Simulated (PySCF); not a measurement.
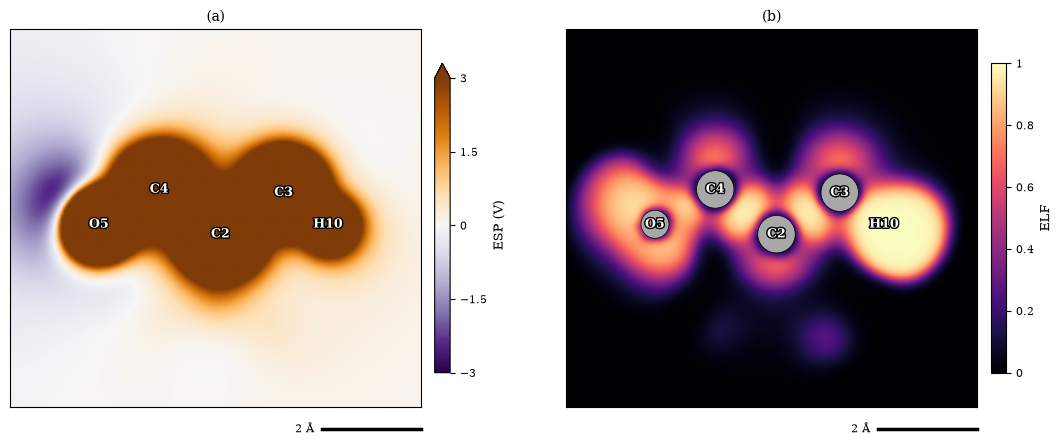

Figure. C4H10O (isobutanol). (a) molecular electrostatic potential; (b) ELF on the plane of atoms C3, C2 and C4. Grey discs cover the atomic cores in the ELF map.

Geometry: PBE0-D3(BJ)/def2-SVP.

Level of theory: wB97X-D/pcSseg-1, SCF density, in a chloroform solvent model, non-relativistic in PySCF.

```
atom    x (Å)    y (Å)    z (Å)
   C  -0.5246   1.3247   0.3953
   C  -0.0101  -0.1072   0.3410
   C  -1.1413  -1.1200   0.2266
   C   0.9906  -0.2890  -0.7983
   O   2.0780   0.5945  -0.7417
   H   0.3120   2.0372   0.4209
   H  -1.1576   1.4934   1.2800
   H  -1.1285   1.5537  -0.4989
   H   0.5361  -0.3126   1.2840
   H  -1.8475  -1.0269   1.0657
   H  -0.7645  -2.1551   0.2185
   H  -1.7124  -0.9649  -0.7042
   H   1.3245  -1.3469  -0.8267
   H   0.4845  -0.0941  -1.7598
   H   2.5564   0.4211   0.0759
```

Read the bonding off the picture.

The plane passes through C, O and H nuclei.
C–O (1.40 Å): the ELF peaks at about 0.90 between the atoms: a polar covalent bond.
C–C (1.52 Å): the ELF peaks at about 0.95 between the atoms; a covalent bond.
C–H (1.10 Å): the ELF climbs to about 1 towards the hydrogen, as it does in any bond to H; a covalent bond by its length.
The ELF also peaks beside O5, away from the bonds: lone-pair regions.
Outside the dense part of the molecule the potential is most negative (−2.4 V) near O5.

The wB97X-D/pcSseg-1 NMR shielding run behind this (15 atoms in its input) took 20 s (wall time) on one thread of Arm Neoverse V1, with a peak memory of 0.75 GiB. The host was shared with other jobs.
